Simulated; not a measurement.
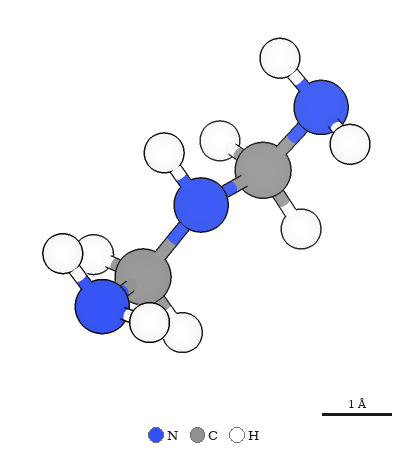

C₂H₉N₃ (coarse preliminary run), before the relaxation. The picture is a ball-and-stick view, seen from a free direction.

The start comes from a force field.

All numbers below come from RKS PBE-D4/def2-SVP.

Input
```yaml
crystal:
  periodic: [false, false, false]
  atoms:
    - {symbol: N, position_ang: [-1.184700, 1.635100, 0.969100]}
    - {symbol: C, position_ang: [-1.177200, 0.326800, 0.471100]}
    - {symbol: N, position_ang: [0.145400, 0.195000, -0.018900]}
    - {symbol: C, position_ang: [0.498500, -1.153900, -0.418800]}
    - {symbol: N, position_ang: [1.825500, -1.185500, -0.757000]}
    - {symbol: H, position_ang: [-1.013500, 2.332700, 0.196600]}
    - {symbol: H, position_ang: [-0.439500, 1.784100, 1.625000]}
    - {symbol: H, position_ang: [-1.352700, -0.343100, 1.287500]}
    - {symbol: H, position_ang: [-1.907400, 0.190100, -0.279700]}
    - {symbol: H, position_ang: [0.286500, 0.791400, -0.795400]}
    - {symbol: H, position_ang: [-0.185300, -1.449900, -1.264800]}
    - {symbol: H, position_ang: [0.252300, -1.871400, 0.409000]}
    - {symbol: H, position_ang: [1.952500, -0.475600, -1.491100]}
    - {symbol: H, position_ang: [2.286600, -0.805000, 0.096100]}
basis:
  gaussian: {orbitals: def2-SVP}
hamiltonian: {xc: pbe, dispersion: d4}
relax: {f_tol: 0.03, max_steps: 200}
```

What does the optimiser find from here?

Answer. The largest move after the best rigid fit is that of H13, 0.46 Å. By element the largest moves are H 0.46 Å, N 0.25 Å, C 0.11 Å. Some distances before and after: C4–N5 1.370 → 1.449 Å, C2–H9 1.056 → 1.122 Å, N1–C2 1.400 → 1.449 Å, C2–N3 1.417 → 1.464 Å. Bond angles that change, for instance: N1–C2–N3 102.4° → 114.5°, N3–C4–H11 107.7° → 113.6°, N5–C4–H11 113.3° → 107.4°. After 4 geometry steps the energy has fallen by 86.6 kJ/mol. Largest force component: 3.3 eV/Å at the start, 0.023 eV/Å at the end. The run took roughly 27 core-seconds on a shared host.

Step by step:

```json
{"step": "0", "E − E(0), kJ/mol": "0.00", "largest force component, eV/Å": "3.3490"}
{"step": "1", "E − E(0), kJ/mol": "-75.60", "largest force component, eV/Å": "1.4610"}
{"step": "2", "E − E(0), kJ/mol": "-85.14", "largest force component, eV/Å": "0.3429"}
{"step": "3", "E − E(0), kJ/mol": "-86.48", "largest force component, eV/Å": "0.1047"}
{"step": "4", "E − E(0), kJ/mol": "-86.64", "largest force component, eV/Å": "0.0228"}
```

Final geometry:

```xyz
14

N    -1.3738    1.7245    1.1022
C    -1.1570    0.4288    0.4918
N     0.1856    0.2322   -0.0568
C     0.5136   -1.1379   -0.4534
N     1.9130   -1.3579   -0.7564
H    -1.3651    2.4593    0.3824
H    -0.5746    1.9292    1.7181
H    -1.2977   -0.3621    1.2636
H    -1.9763    0.2698   -0.2574
H     0.3311    0.8683   -0.8541
H    -0.0813   -1.5066   -1.3298
H     0.2228   -1.7889    0.4025
H     2.1704   -0.8561   -1.6167
H     2.4763   -0.9318   -0.0073
```

After the run, drawn alike:

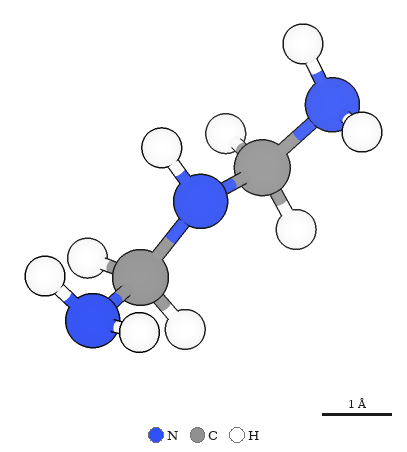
